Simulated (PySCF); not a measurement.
## Core-level calculation of C4H4F2O

System: C4H4F2O.
Method: delta-SCF UKS SCAN, pcX-2 on the ionised atom, pcseg-1 elsewhere, spin-free X2C (PySCF 2.14.0).

Figures and captions count atoms from 1; the log counts them from 0 in places.

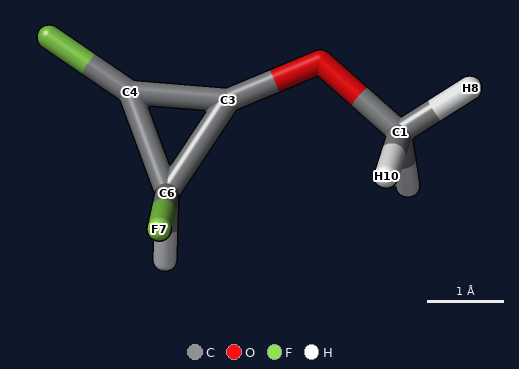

Fig. 1: The structure as given in the input (stick view, seen at a tilt; atoms are numbered from 1 in the order of the input). Bond lengths as drawn: C–C 1.30 to 1.49 Å, C–F 1.31 to 1.38 Å, C–H 1.10 Å and C–O 1.31 to 1.42 Å.

The input
```
{"job": {"kind": "xps"}, "charge": 0, "multiplicity": 1}
C      1.726329    -0.518084    -0.349945
O      1.100096     0.721744    -0.065791
C     -0.211383     0.676471     0.015552
C     -1.374220     1.237807     0.197316
F     -2.092308     2.309444     0.412073
C     -1.410183    -0.200992    -0.018521
F     -1.635165    -1.064061     1.037156
H      2.803757    -0.364522    -0.216911
H      1.529579    -0.831589    -1.387517
H      1.375430    -1.300619     0.341149
H     -1.789609    -0.690135    -0.931729
```

The first line tells a small driver script what to run in PySCF; the rest is the geometry in Å.

Launched with:
```bash
OMP_NUM_THREADS=1 python <driver script> task.json out
```

Log
```
ground state, core basis on atom 0 (C), 149 functions
  cycle   1  E = -429.60555336  |g| = 6.45e-01
  cycle   2  E = -429.45594936  |g| = 1.13e+00
  cycle   3  E = -429.66905654  |g| = 1.73e-01
  cycle   4  E = -429.67452925  |g| = 8.28e-02
  cycle   5  E = -429.67587472  |g| = 2.98e-02
  cycle   6  E = -429.67608250  |g| = 5.36e-03
  cycle   7  E = -429.67608669  |g| = 1.81e-03
  cycle   8  E = -429.67608716  |g| = 6.54e-04
  cycle   9  E = -429.67608815  |g| = 1.31e-04
  E(ground) = -429.68092478 Eh
hole in C 1s of atom 0
  cycle   1  E = -418.35729486  |g| = 1.50e+00
[... 12 cycles left out ...]
  E(ion) = -418.91010913 Eh   <S^2> = 0.7749   hole on atom = 1.000   binding energy = 293.089 eV
ground state, core basis on atom 1 (O), 149 functions
[... 6 cycles left out ...]
  E(ground) = -429.70888207 Eh
hole in O 1s of atom 1
[... 12 cycles left out ...]
  E(ion) = -409.86515374 Eh   <S^2> = 0.7629   hole on atom = 1.000   binding energy = 539.975 eV
ground state, core basis on atom 2 (C), 149 functions
[... 7 cycles left out ...]
  E(ground) = -429.68872338 Eh
hole in C 1s of atom 2
[... 13 cycles left out ...]
  E(ion) = -418.92476356 Eh   <S^2> = 0.8043   hole on atom = 1.000   binding energy = 292.902 eV
ground state, core basis on atom 3 (C), 149 functions
[... 6 cycles left out ...]
  E(ground) = -429.69007598 Eh
hole in C 1s of atom 3
[... 13 cycles left out ...]
  E(ion) = -418.91786705 Eh   <S^2> = 0.7886   hole on atom = 1.000   binding energy = 293.127 eV
ground state, core basis on atom 4 (F), 149 functions
[... 7 cycles left out ...]
  E(ground) = -429.72848773 Eh
hole in F 1s of atom 4
[... 12 cycles left out ...]
  E(ion) = -404.23649112 Eh   <S^2> = 0.7585   hole on atom = 1.000   binding energy = 693.673 eV
ground state, core basis on atom 5 (C), 149 functions
[... 7 cycles left out ...]
  E(ground) = -429.68727916 Eh
hole in C 1s of atom 5
[... 12 cycles left out ...]
  E(ion) = -418.89438608 Eh   <S^2> = 0.7745   hole on atom = 1.000   binding energy = 293.690 eV
ground state, core basis on atom 6 (F), 149 functions
[... 6 cycles left out ...]
  E(ground) = -429.72818963 Eh
hole in F 1s of atom 6
[... 1 cycle left out ...]
  cycle   2  E = -402.79583530  |g| = 2.40e+00
  cycle   3  E = -403.97652285  |g| = 8.00e-01
  cycle   4  E = -404.16856198  |g| = 5.16e-01
  cycle   5  E = -404.27785890  |g| = 1.17e-01
  cycle   6  E = -404.28082799  |g| = 7.40e-02
  cycle   7  E = -404.28316331  |g| = 1.49e-02
  cycle   8  E = -404.28325047  |g| = 6.92e-03
  cycle   9  E = -404.28327095  |g| = 1.80e-03
  cycle  10  E = -404.28327230  |g| = 6.53e-04
  cycle  11  E = -404.28327165  |g| = 3.51e-04
  E(ion) = -404.29798291 Eh   <S^2> = 0.7582   hole on atom = 1.000   binding energy = 691.991 eV
```

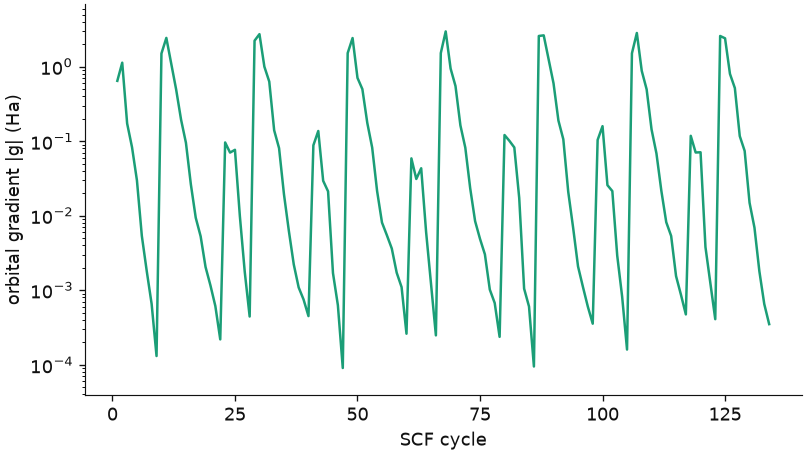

Fig. 2: Convergence of the self-consistent field: orbital gradient |g| against the SCF cycle. All cycles printed in the log are drawn one after another.

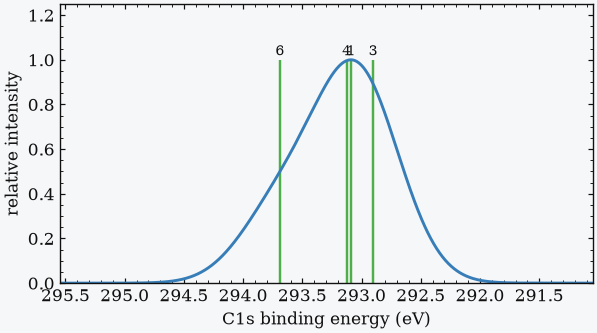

Fig. 3: C1s binding energies by ΔSCF of the atoms computed, labelled by atom number, with a Gaussian envelope of 0.8 eV full width. They run from 292.90 eV (atom 3) to 293.69 eV (atom 6).

Results in brief

| quantity | value |
| --- | --- |
| outcome | converged |
| hardware | 1 CPU thread, shared host |
| wall time | 42 s |
| peak memory | 0.5 GiB |

Hardware used: one thread of Arm Neoverse V1. The machine was shared with other jobs.
